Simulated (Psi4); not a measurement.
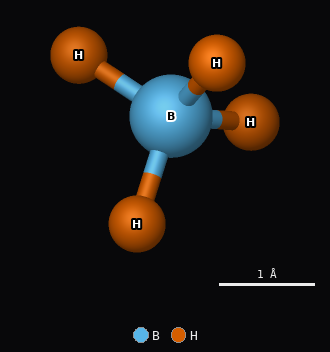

**Figure 1.** The starting structure (ball-and-stick view, seen at a tilt).

## Geometry relaxation, with input and output: BH4 (charge −1) (part 1 of 4)

The run: geometry relaxation of BH4, charge −1. Method and program: PBE/def2-SV(P), RKS (Psi4 1.11).

The geometry comes from this level: GFN2-xTB.

The input (job.py):
```python
import psi4

psi4.set_memory('1600 MB')
psi4.set_num_threads(1)
psi4.core.set_output_file('bh4.out', False)

m = psi4.geometry("""
-1 1
B      0.00000000    -0.00035905    -0.00009449
H      0.02244995    -0.03889056     2.32270017
H      2.18197227     0.02237436    -0.79521565
H     -1.11040307     1.90448489    -0.73238226
H     -1.09401915    -1.88760963    -0.79498888
units au
symmetry c1
""")

options = {'basis': 'def2-SV(P)', 'puream': True, 'scf_type': 'pk', 'dft_radial_points': 99, 'dft_spherical_points': 590, 'g_convergence': 'gau_tight', 'geom_maxiter': 50}
psi4.set_options(options)

e_tot, wfn = psi4.optimize('pbe', return_wfn=True)
print(f'pbe energy: {e_tot:.10f} Eh')
print(m.to_string(dtype='xyz', units='Angstrom'))
for k, v in sorted(psi4.core.scalar_variables().items()):
    print(f'{k:45s} {v:18.10f}')
```

Machine: 1 thread of AMD EPYC (Zen 3), 24 GiB of memory available, shared host.

Launch command:
```bash
python job.py
```

What the program printed:
```
gradient() will perform analytic gradient computation.

   => Loading Basis Set <=

    Name: DEF2-SV(P)
    Role: ORBITAL
    Keyword: BASIS

         ---------------------------------------------------------
                                   SCF
                              RKS Reference
                        1 Threads,   1525 MiB Core
         ---------------------------------------------------------

  ==> Geometry <==

    Molecular point group: c1
    Full point group: C1

    Geometry (in Bohr), charge = -1, multiplicity = 1:

       Center              X                  Y                   Z               Mass
    ------------   -----------------  -----------------  -----------------  -----------------
         B            0.000000000000    -0.000120294889    -0.000032923193    11.009305360000
         H            0.022449950000    -0.038651804889     2.322761736807     1.007825032230
         H            2.181972270000     0.022613115111    -0.795154083193     1.007825032230
         H           -1.110403070000     1.904723645111    -0.732320693193     1.007825032230
         H           -1.094019150000    -1.887370874889    -0.794927313193     1.007825032230

  Running in c1 symmetry.

  Rotational constants: A =      4.15318  B =      4.15196  C =      4.15107 [cm^-1]
  Rotational constants: A = 124509.33045  B = 124472.53461  C = 124445.85513 [MHz]
  Nuclear repulsion =   10.192673180337890

  Charge       = -1
  Multiplicity = 1
  Electrons    = 10
  Nalpha       = 5
  Nbeta        = 5

  ==> Algorithm <==

  SCF Algorithm Type is PK.
  DIIS enabled.
  MOM disabled.
  Fractional occupation disabled.
  Guess Type is SAD.
  Energy threshold   = 1.00e-08
  Density threshold  = 1.00e-08
  Integral threshold = 1.00e-12

  ==> Primary Basis <==

  Basis Set: DEF2-SV(P)
    Blend: DEF2-SV(P)
    Number of shells: 14
    Number of basis functions: 22
    Number of Cartesian functions: 23
    Spherical Harmonics?: true
    Max angular momentum: 2

  ==> DFT Potential <==

   => LibXC <=

    Version 7.1.2

   => Composite Functional: PBE <=

    PBE GGA Exchange-Correlation Functional

    Deriv               =              1
    GGA                 =           TRUE
    Meta                =          FALSE

    Exchange Hybrid     =          FALSE
    MP2 Hybrid          =          FALSE

   => Exchange Functionals <=

    1.0000     XC_GGA_X_PBE

   => Correlation Functionals <=

    1.0000     XC_GGA_C_PBE

   => LibXC Density Thresholds  <==

    XC_GGA_C_PBE:  1.00E-12
    XC_GGA_X_PBE:  1.00E-15

   => Molecular Quadrature <=

    Radial Scheme          =       TREUTLER
    Pruning Scheme         =           NONE
    Nuclear Scheme         =       TREUTLER

    Blocking Scheme        =         OCTREE
    BS radius alpha        =              1
    Pruning alpha          =              1
    Radial Points          =             99
    Spherical Points       =            590
    Total Points           =         280783
    Total Blocks           =           2090
    Max Points             =            256
    Max Functions          =             22
    Weights Tolerance      =       1.00E-15

  ==> Integral Setup <==

  Using in-core PK algorithm.
   Calculation information:
      Number of atoms:                   5
      Number of AO shells:              14
      Number of primitives:             28
      Number of atomic orbitals:        23
      Number of basis functions:        22

      Integral cutoff                 1.00e-12
      Number of threads:                 1

  Performing in-core PK
  Using 64262 doubles for integral storage.
  We computed 5565 shell quartets total.
  Whereas there are 5565 unique shell quartets.

  ==> DiskJK: Disk-Based J/K Matrices <==

    J tasked:                  Yes
    K tasked:                   No
    wK tasked:                  No
    Memory [MiB]:              960
    Schwarz Cutoff:          1E-12

  Cached 100.0% of DFT collocation blocks in 0.180 [GiB].

  Minimum eigenvalue in the overlap matrix is 5.6003069764E-03.
  Reciprocal condition number of the overlap matrix is 1.1981111551E-03.
    Using symmetric orthogonalization.

  ==> Pre-Iterations <==

  SCF Guess: Superposition of Atomic Densities via on-the-fly atomic UHF (no occupation information).

   -------------------------
    Irrep   Nso     Nmo
   -------------------------
     A         22      22
   -------------------------
    Total      22      22
   -------------------------

  ==> Iterations <==

                        Total Energy        Delta E     RMS |[F,P]|

   @RKS iter SAD:   -26.67631334368043   -2.66763e+01   0.00000e+00
   @RKS iter   1:   -26.84787693666288   -1.71564e-01   2.79034e-02 DIIS/ADIIS
   @RKS iter   2:   -26.75498868830646    9.28882e-02   2.98522e-02 DIIS/ADIIS
   @RKS iter   3:   -27.15705356554580   -4.02065e-01   5.44765e-04 DIIS/ADIIS
   @RKS iter   4:   -27.15716617509604   -1.12610e-04   7.30984e-05 DIIS
   @RKS iter   5:   -27.15716945428727   -3.27919e-06   9.24937e-06 DIIS
   @RKS iter   6:   -27.15716948437766   -3.00904e-08   2.61006e-07 DIIS
   @RKS iter   7:   -27.15716948440166   -2.39986e-11   1.46483e-07 DIIS
   @RKS iter   8:   -27.15716948441098   -9.31877e-12   1.00389e-09 DIIS
  Energy and wave function converged.

  ==> Post-Iterations <==

   Electrons on quadrature grid:
      Ntotal   =   10.0000000064 ; deviation = 6.417e-09

    Orbital Energies [Eh]
    ---------------------

    Doubly Occupied:

       1A     -6.190352     2A     -0.179758     3A     -0.003960
       4A     -0.003908     5A     -0.003880

    Virtual:

       6A      0.344372     7A      0.344402     8A      0.344469
       9A      0.390840    10A      0.490376    11A      0.490440
      12A      0.490474    13A      0.501962    14A      0.870597
      15A      0.870719    16A      0.870971    17A      1.024943
      18A      1.253680    19A      1.253692    20A      1.729116
      21A      1.729384    22A      1.729706

    Final Occupation by Irrep:
              A
    DOCC [     5 ]
    NA   [     5 ]
    NB   [     5 ]

  @RKS Final Energy:   -27.15716948441098

   => Energetics <=

    Nuclear Repulsion Energy =             10.1926731803378896
    One-Electron Energy =                 -57.8863452077801952
    Two-Electron Energy =                  26.1948670232468359
    DFT Exchange-Correlation Energy =      -5.6583644802155124
    Empirical Dispersion Energy =           0.0000000000000000
    VV10 Nonlocal Energy =                  0.0000000000000000
    Total Energy =                        -27.1571694844109786

Computation Completed

Properties will be evaluated at   0.000000,   0.000000,   0.000000 [a0]

Properties computed using the SCF density matrix

 Multipole Moments:

 ------------------------------------------------------------------------------------
     Multipole            Electronic (a.u.)      Nuclear  (a.u.)        Total (a.u.)
 ------------------------------------------------------------------------------------

 L = 1.  Multiply by 2.5417464519 to convert [e a0] to [Debye]
 Dipole X            :          0.0000302            0.0000000            0.0000302
 Dipole Y            :         -0.0014103            0.0007126           -0.0006977
 Dipole Z            :         -0.0005808            0.0001950           -0.0003858
 Magnitude           :                                                    0.0007978

 ------------------------------------------------------------------------------------

	total time  =          4 seconds =       0.07 minutes

         ------------------------------------------------------------
                                   SCF GRAD
         ------------------------------------------------------------

  ==> Geometry <==

    Molecular point group: c1
    Full point group: C1

    Geometry (in Bohr), charge = -1, multiplicity = 1:

       Center              X                  Y                   Z               Mass
    ------------   -----------------  -----------------  -----------------  -----------------
         B            0.000000000000    -0.000120294889    -0.000032923193    11.009305360000
         H            0.022449950000    -0.038651804889     2.322761736807     1.007825032230
         H            2.181972270000     0.022613115111    -0.795154083193     1.007825032230
         H           -1.110403070000     1.904723645111    -0.732320693193     1.007825032230
         H           -1.094019150000    -1.887370874889    -0.794927313193     1.007825032230

  Nuclear repulsion =   10.192673180337890

  ==> Basis Set <==

  Basis Set: DEF2-SV(P)
    Blend: DEF2-SV(P)
    Number of shells: 14
    Number of basis functions: 22
    Number of Cartesian functions: 23
    Spherical Harmonics?: true
    Max angular momentum: 2

  ==> DirectJKGrad: Integral-Direct SCF Gradients <==

    Gradient:                    1
    J tasked:                  Yes
    K tasked:                   No
    wK tasked:                  No
    Integrals threads:           1
    Schwarz Cutoff:          1E-12

   => Molecular Quadrature <=

    Radial Scheme          =       TREUTLER
    Pruning Scheme         =           NONE
    Nuclear Scheme         =       TREUTLER

    Blocking Scheme        =         OCTREE
    BS radius alpha        =              1
    Pruning alpha          =              1
    Radial Points          =             99
    Spherical Points       =            590
    Total Points           =         280783
    Total Blocks           =           2090
    Max Points             =            256
    Max Functions          =             22
    Weights Tolerance      =       1.00E-15

  -Total Gradient:
     Atom            X                  Y                   Z
    ------   -----------------  -----------------  -----------------
       1        0.000010707665    -0.000255088755    -0.000140312096
       2       -0.000131471425     0.000218902657    -0.013563773622
       3       -0.012903181246    -0.000127948718     0.004692922309
       4        0.006486265693    -0.011115241122     0.004261768041
       5        0.006537776202     0.011279291789     0.004749360358

	total time  =          1 seconds =       0.02 minutes

    			-----------------------------------------

    			 OPTKING 3.0: for geometry optimizations

    			        with contributions from

    			-----------------------------------------

	                            ===> Fragment 1 <==

	 Z (Atomic Numbers)          Masses                          Geom
	       5.000000            11.009305          0.00000000 -0.00012029 -0.00003292
	       1.000000             1.007825          0.02244995 -0.03865180  2.32276174
	       1.000000             1.007825          2.18197227  0.02261312 -0.79515408
	       1.000000             1.007825         -1.11040307  1.90472365 -0.73232069
	       1.000000             1.007825         -1.09401915 -1.88737087 -0.79492731

	 - Coordinate -           - BOHR/RAD -       - ANG/DEG -
	 R(1,2)           =         2.323223           1.229397
	 R(1,3)           =         2.322442           1.228983
	 R(1,4)           =         2.323289           1.229431
	 R(1,5)           =         2.321734           1.228609
	 B(2,1,3)         =         1.910688         109.474343
	 B(2,1,4)         =         1.910654         109.472422
	 B(2,1,5)         =         1.910682         109.474037
	 B(3,1,4)         =         1.910386         109.457026
	 B(3,1,5)         =         1.910755         109.478223
	 B(4,1,5)         =         1.910634         109.471271
	 O(2,1,3,4)       =         0.955365          54.738383
	 O(2,1,3,5)       =        -0.955152         -54.726169
	 O(2,1,4,5)       =         0.955246          54.731567
	 O(3,1,2,4)       =        -0.955499         -54.746080
	 O(3,1,2,5)       =         0.955115          54.724076
	 O(3,1,4,5)       =        -0.955442         -54.742775
	 O(4,1,2,3)       =         0.955516          54.747041
	 O(4,1,2,5)       =        -0.955270         -54.732950
	 O(4,1,3,5)       =         0.955502          54.746252
	 O(5,1,2,3)       =        -0.955118         -54.724229
	 O(5,1,2,4)       =         0.955256          54.732143
	 O(5,1,3,4)       =        -0.955317         -54.735654

	        --- Internal Coordinate Step in ANG or DEG, aJ/ANG or AJ/DEG ---
	-------------------------------------------------------------------------------
	           Coordinate      Previous         Force          Change          New
	           ----------      --------        ------          ------        ------
	               R(1,2)       1.22940        0.11177        0.03126       1.26066
	               R(1,3)       1.22898        0.11312        0.03160       1.26059
	               R(1,4)       1.22943        0.11169        0.03124       1.26067
	               R(1,5)       1.22861        0.11431        0.03190       1.26051
	             B(2,1,3)     109.47434       -0.00000       -0.00191     109.47244
	             B(2,1,4)     109.47242       -0.00000       -0.00368     109.46874
	             B(2,1,5)     109.47404        0.00000        0.00145     109.47548
	             B(3,1,4)     109.45703        0.00000        0.00461     109.46164
	             B(3,1,5)     109.47822       -0.00000       -0.00067     109.47756
	             B(4,1,5)     109.47127       -0.00000        0.00020     109.47147
	           O(2,1,3,4)      54.73838        0.00000        0.00329      54.74167
	           O(2,1,3,5)     -54.72617        0.00000       -0.00080     -54.72696
	           O(2,1,4,5)      54.73157        0.00000        0.00214      54.73370
	           O(3,1,2,4)     -54.74608        0.00000        0.00086     -54.74522
	           O(3,1,2,5)      54.72408        0.00000        0.00185      54.72593
	           O(3,1,4,5)     -54.74277        0.00000        0.00404     -54.73873
	           O(4,1,2,3)      54.74704       -0.00000        0.00003      54.74707
	           O(4,1,2,5)     -54.73295       -0.00000       -0.00276     -54.73571
	           O(4,1,3,5)      54.74625       -0.00000       -0.00448      54.74178
	           O(5,1,2,3)     -54.72423        0.00000       -0.00017     -54.72440
	           O(5,1,2,4)      54.73214       -0.00000        0.00020      54.73234
	           O(5,1,3,4)     -54.73565        0.00000        0.00184     -54.73381
	-------------------------------------------------------------------------------

	                                 ==> Convergence Check <==

	Measures of convergence in internal coordinates in au.

	Criteria marked as inactive (o), active & met (*), and active & unmet ( ).

	----------------------------------------------------------------------------------------------~
	   Step    Total Energy     Delta E     Max Force     RMS Force      Max Disp      RMS Disp   ~
	----------------------------------------------------------------------------------------------~
	  Convergence Criteria              o    1.50e-05 *    1.00e-05 *    6.00e-05 *    4.00e-05 *~
	----------------------------------------------------------------------------------------------~
	     1     -27.15716948   -2.72e+01 o    1.39e-02      5.83e-03      6.03e-02      2.54e-02    ~
	----------------------------------------------------------------------------------------------

Next Geometry in Ang
	Fragment 1 (Ang)

	    B  -0.0000031594   0.0000421684   0.0000321914
	    H   0.0121827758  -0.0208339498   1.2604584478
	    H   1.1843521347   0.0123472424  -0.4315126396
	    H  -0.6025697735   1.0336577551  -0.3972731110
	    H  -0.5939619777  -1.0245814920  -0.4315319937

    Structure for next step:
    Molecular point group: c1
    Full point group: C1

    Geometry (in Bohr), charge = -1, multiplicity = 1:

    B           -0.000002000263    -0.000053294124    -0.000001511657
    H            0.023026079722    -0.039503440036     2.381858914368
    H            2.238105140754     0.023199925756    -0.815503053133
    H           -1.138687873266     1.953197083836    -0.750799721259
    H           -1.122421496682    -1.936311393817    -0.815539626898

gradient() will perform analytic gradient computation.

  ==> Geometry <==

    Molecular point group: c1
    Full point group: C1

    Geometry (in Bohr), charge = -1, multiplicity = 1:

       Center              X                  Y                   Z               Mass
    ------------   -----------------  -----------------  -----------------  -----------------
         B           -0.000002000263    -0.000053294124    -0.000001511657    11.009305360000
         H            0.023026079722    -0.039503440036     2.381858914368     1.007825032230
         H            2.238105140754     0.023199925756    -0.815503053133     1.007825032230
         H           -1.138687873266     1.953197083836    -0.750799721259     1.007825032230
         H           -1.122421496682    -1.936311393817    -0.815539626898     1.007825032230

  Running in c1 symmetry.

  Rotational constants: A =      3.94733  B =      3.94712  C =      3.94698 [cm^-1]
  Rotational constants: A = 118338.02699  B = 118331.63985  C = 118327.38146 [MHz]
  Nuclear repulsion =    9.937958107248269

  Charge       = -1
  Multiplicity = 1
  Electrons    = 10
  Nalpha       = 5
  Nbeta        = 5

  ==> Algorithm <==

  SCF Algorithm Type is PK.
  DIIS enabled.
  MOM disabled.
  Fractional occupation disabled.
  Guess Type is READ.
  Energy threshold   = 1.00e-08
  Density threshold  = 1.00e-08
  Integral threshold = 1.00e-12

   => Molecular Quadrature <=

    Radial Scheme          =       TREUTLER
    Pruning Scheme         =           NONE
    Nuclear Scheme         =       TREUTLER
```

The Psi4 run behind this (5 atoms in its input) took 17 s of wall time on one thread of AMD EPYC 7B13 (Zen 3). The machine was shared with other jobs, which can slow a run.
